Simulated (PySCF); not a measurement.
# Spin–spin coupling calculation, with input and output: C5H7F3S

- system: C5H7F3S
- method: HSE06/def2-SVP indirect spin-spin coupling, non-relativistic, gas phase (PySCF 2.14.0)

The geometry comes from this level: GFN2-xTB. Figures and captions count atoms from 1; the log counts them from 0 in places.

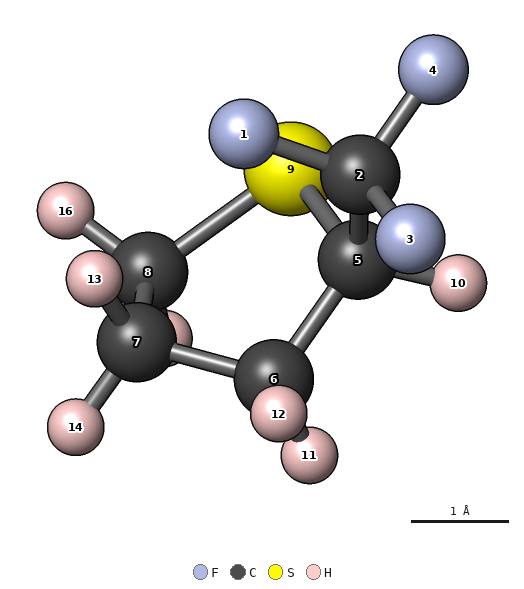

Figure 1. The input geometry (ball-and-stick view, seen at a tilt; atoms are numbered from 1 in the order of the input).

## Input file
```
{"job": {"kind": "j", "xc": "HSE06", "basis": "def2-SVP"}, "charge": 0, "multiplicity": 1}
F      1.438211    -1.179253     1.419726
C      1.914114    -0.267044     0.564774
F      2.599057    -0.956239    -0.370958
F      2.819273     0.456122     1.232148
C      0.840071     0.599271    -0.079173
C     -0.195777    -0.228156    -0.838646
C     -1.284168    -0.612166     0.160070
C     -1.639908     0.660253     0.908487
S     -0.059705     1.532136     1.217050
H      1.365890     1.310124    -0.720656
H     -0.623157     0.386575    -1.632473
H      0.268649    -1.104916    -1.291160
H     -0.908601    -1.362776     0.856045
H     -2.159073    -1.018358    -0.347612
H     -2.268514     1.319357     0.309869
H     -2.113962     0.474016     1.868582
```

The first line tells a small driver script what to run in PySCF; the rest is the geometry in Å.

Launched with:
```bash
OMP_NUM_THREADS=1 python <driver script> task.json out
```

## What the program printed
```
coarse grid: 14656 points
cycle   1  E = -891.1564561073  dE =  1.250e+00  |g| = 8.744e-01  |ddm| = 4.266e+00
cycle   2  E = -891.0001225874  dE =  1.563e-01  |g| = 1.323e+00  |ddm| = 1.723e+00
cycle   3  E = -891.2942045142  dE = -2.941e-01  |g| = 7.479e-02  |ddm| = 1.054e+00
cycle   4  E = -891.2950571620  dE = -8.526e-04  |g| = 4.657e-02  |ddm| = 1.484e-01
cycle   5  E = -891.2956075746  dE = -5.504e-04  |g| = 8.966e-03  |ddm| = 6.394e-02
cycle   6  E = -891.2956291925  dE = -2.162e-05  |g| = 1.918e-03  |ddm| = 2.148e-02
cycle   7  E = -891.2956301479  dE = -9.554e-07  |g| = 4.624e-04  |ddm| = 3.930e-03
final grid: 140208 points
cycle   8  E = -891.4043502718  dE = -4.309e-05  |g| = 1.306e-02  |ddm| = 4.161e-02
cycle   9  E = -891.4043204400  dE =  2.983e-05  |g| = 1.831e-02  |ddm| = 2.605e-02
cycle  10  E = -891.4043769797  dE = -5.654e-05  |g| = 1.219e-03  |ddm| = 1.627e-02
cycle  11  E = -891.4043773039  dE = -3.242e-07  |g| = 2.588e-04  |ddm| = 2.172e-03
cycle  12  E = -891.4043772938  dE =  1.007e-08  |g| = 8.993e-05  |ddm| = 4.102e-04
cycle  13  E = -891.4043772956  dE = -1.837e-09  |g| = 1.931e-05  |ddm| = 1.054e-04
cycle  14  E = -891.4043772957  dE = -8.185e-11  |g| = 5.383e-06  |ddm| = 3.151e-05
```

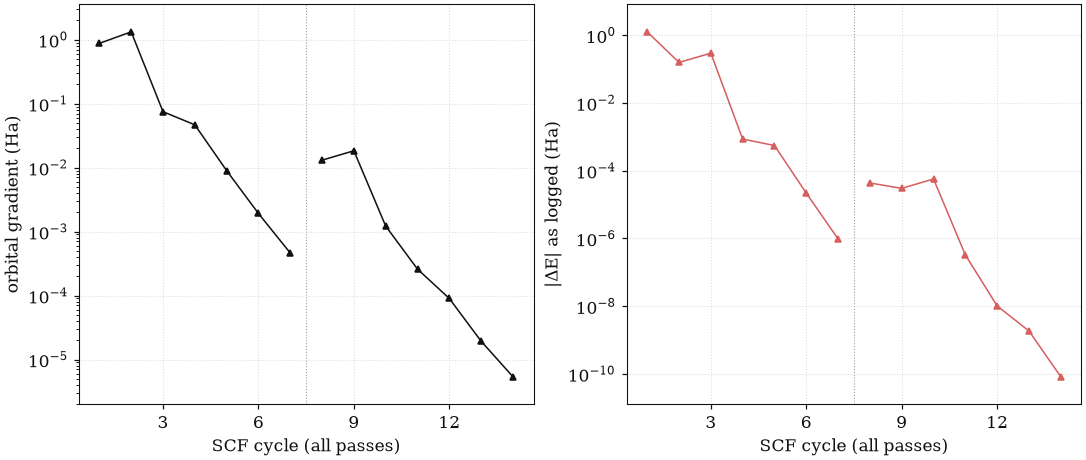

Figure 2. Convergence of the self-consistent field: orbital gradient and size of the energy change against the SCF cycle. The dotted line marks the change from a coarse to the final integration grid. The first 7 cycles use a coarse grid, the final grid takes over at cycle 8, and the field converges after 14 cycles in all.

```
converged SCF energy = -891.4043772957

Indirect spin-spin couplings (Hz)
  i      j    bonds     total        FC       PSO       DSO        SD
  0 F    1 C    1   -392.828  -371.949   -29.103     1.634     6.590
  0 F    2 F    2    362.347   342.512   -21.937     0.103    41.670
  0 F    3 F    2    355.306   324.908   -12.408     0.090    42.716
  0 F    4 C    2     59.594    59.995    -1.842     0.226     1.214
  0 F    5 C    3     -1.485    -1.326    -0.263     0.164    -0.061
  0 F    6 C    4     11.867    11.699    -0.072     0.264    -0.024
  0 F    7 C    4     -0.902    -0.875    -0.054     0.054    -0.026
  0 F    8 S    3      0.428     1.616    -1.331     0.033     0.110
  0 F    9 H    3     25.388    26.515     0.666    -1.808     0.015
  0 F   10 H    4     -0.690    -0.368     1.092    -1.296    -0.119
  0 F   11 H    4      1.092     0.485     0.152     0.655    -0.199
  0 F   12 H    5      3.539     3.200    -2.601     2.573     0.368
  0 F   13 H    5      2.013     2.079     0.469    -0.590     0.055
  0 F   14 H    5      1.345     1.813     0.614    -1.041    -0.042
  0 F   15 H    5      0.438     0.551    -0.221     0.110    -0.002
  1 C    2 F    1   -402.673  -386.001   -26.003     1.577     7.755
  1 C    3 F    1   -402.892  -382.134   -29.077     1.590     6.729
  1 C    9 H    2     -6.634    -6.941    -0.241     0.548         -
  1 C   10 H    3     10.734    10.699     0.175    -0.141         -
  1 C   11 H    3      4.725     4.513    -0.286     0.499         -
  1 C   13 H    4     -0.548    -0.512     0.150    -0.186         -
  1 C   14 H    4      0.665     0.737     0.150    -0.222         -
  1 C   15 H    4     -0.669    -0.605     0.056    -0.120         -
  2 F    3 F    2    356.534   327.555   -13.560    -0.004    42.542
  2 F    4 C    2     60.214    62.671    -2.849     0.233     0.159
  2 F    5 C    3      5.737     6.129    -0.562     0.171    -0.001
  2 F    6 C    4      0.913     0.657     0.359    -0.095    -0.008
  2 F    7 C    4      0.823     0.961     0.125    -0.242    -0.021
  2 F    8 S    3      0.235    -1.456     0.148    -0.083     1.626
  2 F    9 H    3      1.420     0.918     0.446     0.509    -0.452
  2 F   10 H    4     -0.593    -0.250     0.396    -0.608    -0.132
  2 F   11 H    4      1.058     0.742    -1.204     1.814    -0.295
  2 F   12 H    5      0.380     0.104     0.524    -0.123    -0.126
  2 F   13 H    5     -0.293    -0.186     0.753    -0.805    -0.055
  2 F   14 H    5      0.280     0.621     0.761    -1.077    -0.024
  2 F   15 H    5      1.033     1.429     0.751    -1.105    -0.042
  3 F    4 C    2     57.842    60.192    -3.395     0.223     0.822
  3 F    5 C    3     11.094    10.736     0.187    -0.271     0.442
  3 F    6 C    4     -0.490    -0.314     0.060    -0.233    -0.003
  3 F    8 S    3      3.031     3.563    -0.593     0.039     0.023
  3 F    9 H    3      3.623     3.227     0.282     0.627    -0.513
  3 F   10 H    4      4.773     4.881     1.037    -1.273     0.129
  3 F   11 H    4     -2.019    -1.054     0.298    -1.238    -0.025
  3 F   13 H    5      2.524     2.930     0.900    -1.315     0.009
  3 F   14 H    5      0.672     1.165     0.728    -1.176    -0.045
  3 F   15 H    5     -0.422    -0.093     0.568    -0.848    -0.049
  4 C    9 H    1    191.786   190.283     0.038     1.464         -
  4 C   10 H    2     -7.261    -7.342    -0.122     0.204         -
  4 C   11 H    2     -4.443    -4.679     0.040     0.197         -
  4 C   12 H    3      0.926     0.886    -0.169     0.209         -
  4 C   13 H    3     10.823    10.913     0.210    -0.300         -
  4 C   14 H    3     -0.370    -0.376     0.073    -0.067         -
  4 C   15 H    3      4.580     4.718     0.165    -0.303         -
  5 C    9 H    2     -5.951    -6.063     0.027     0.084         -
  5 C   10 H    1    168.348   166.754     0.508     1.086         -
  5 C   11 H    1    170.599   169.045     0.426     1.129         -
  5 C   12 H    2     -7.537    -7.586    -0.028     0.077         -
  5 C   13 H    2     -4.460    -4.541     0.106    -0.024         -
  5 C   14 H    3      0.353     0.351    -0.060     0.062         -
  5 C   15 H    3      9.264     9.385     0.250    -0.372         -
  6 C    9 H    3      5.756     5.852     0.236    -0.331         -
  6 C   10 H    2     -7.411    -7.452     0.033     0.007         -
  6 C   11 H    2     -4.901    -5.000     0.086     0.013         -
  6 C   12 H    1    167.117   165.606     0.405     1.106         -
  6 C   13 H    1    169.867   168.291     0.594     0.983         -
  6 C   14 H    2     -5.631    -5.641     0.048    -0.038         -
  6 C   15 H    2     -5.673    -5.724     0.112    -0.061         -
  7 C    9 H    3      2.773     2.865     0.192    -0.283         -
  7 C   10 H    3      1.303     1.268    -0.079     0.114         -
  7 C   11 H    3     12.004    12.087     0.275    -0.358         -
  7 C   12 H    2     -7.980    -7.997    -0.032     0.049         -
  7 C   13 H    2     -3.764    -3.886     0.166    -0.044         -
  7 C   14 H    1    177.786   176.446     0.329     1.011         -
  7 C   15 H    1    188.123   186.852     0.280     0.991         -
  8 S    9 H    2      2.673     2.561     0.099     0.012         -
  8 S   10 H    3     -0.013    -0.074     0.079    -0.019         -
  8 S   11 H    3      0.870     0.858     0.119    -0.107         -
  8 S   12 H    3      0.052     0.047     0.004     0.001         -
  8 S   13 H    3      1.692     1.686     0.119    -0.113         -
  8 S   14 H    2      0.990     1.148    -0.144    -0.014         -
  8 S   15 H    2      3.565     3.330     0.249    -0.014         -
  9 H   10 H    3      6.471     5.957    -0.414     0.927         -
  9 H   11 H    3      0.465     0.487     0.531    -0.552         -
  9 H   12 H    4     -1.016    -0.472     1.133    -1.676         -
  9 H   13 H    4     -0.598    -0.149     1.132    -1.581         -
  9 H   14 H    4     -0.547    -0.236     0.365    -0.676         -
  9 H   15 H    4     -1.131    -0.300     1.104    -1.935         -
 10 H   11 H    2    -13.282   -13.134     1.477    -1.626         -
 10 H   12 H    3      9.619    10.339     1.677    -2.397         -
 10 H   13 H    3      3.841     3.669     0.037     0.135         -
 10 H   14 H    4      0.216    -0.287    -0.734     1.237         -
 10 H   15 H    4     -0.879    -0.351     1.116    -1.644         -
 11 H   12 H    3      3.836     3.537    -0.186     0.485         -
 11 H   13 H    3      0.708     0.747     0.361    -0.400         -
 11 H   14 H    4     -0.870    -0.447     1.051    -1.474         -
 12 H   13 H    2    -12.903   -12.707     1.580    -1.776         -
 12 H   14 H    3      8.629     9.363     1.660    -2.395         -
 12 H   15 H    3      4.863     4.508    -0.143     0.498         -
 13 H   14 H    3      3.877     3.643     0.061     0.173         -
 13 H   15 H    3      0.480     0.647     0.693    -0.861         -
 14 H   15 H    2    -10.416   -10.264     1.858    -2.010         -
```

## Results in brief

```tsv
quantity	value
outcome	converged
total energy	−891.404377 hartree
HOMO	−6.23 eV
LUMO	0.56 eV
dipole moment	3.14 D
hardware	1 CPU thread, shared host
wall time	59 s
peak memory	0.93 GiB
```

Settings chosen away from the usual ones: HSE06/def2-SVP.

Hardware: one thread of Arm Neoverse V1. The machine was shared with other jobs.
